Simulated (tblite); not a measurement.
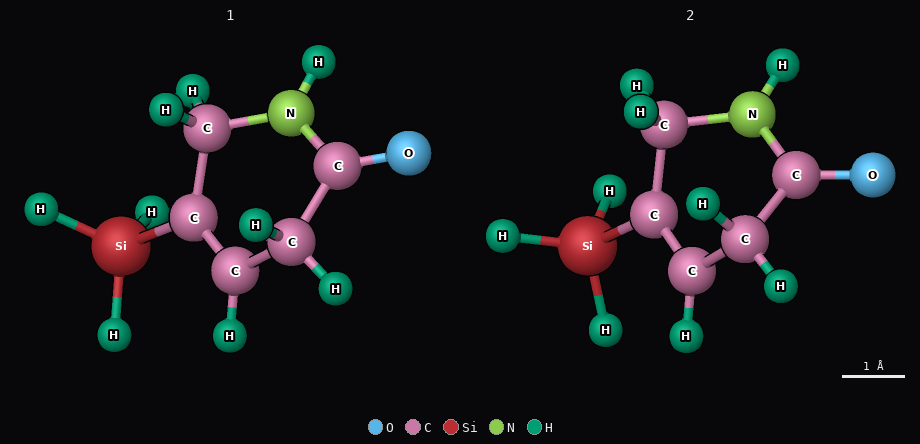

Two geometries of C₅H₉NOSi, drawn at one scale. One is the start of a relaxation, the other its converged end. Style: ball-and-stick. Shown from a free direction.

Computed with GFN2-xTB geometry optimisation, gas phase in tblite. 

Which one is relaxed?

Answer. Structure 1 is the relaxed one. The atom that moves furthest after the best rigid fit is an H atom (0.63 Å). Largest moves by element: H 0.63 Å, O 0.48 Å, N 0.19 Å, C 0.19 Å, Si 0.11 Å. Near-neighbour distances that change, for instance: C–N 1.448 → 1.348 Å, C–O 1.260 → 1.213 Å, H–N 1.044 → 1.008 Å, C–Si 1.846 → 1.881 Å. Bond angles that change, for instance: H–C–H 116.0° → 108.1°, C–C–N 103.4° → 110.9°, C–N–C 117.0° → 124.2°. The energy falls by 0.707 eV in 110 geometry steps. The run took 0.77 s on 1 thread of Arm Neoverse V1, on a shared host.
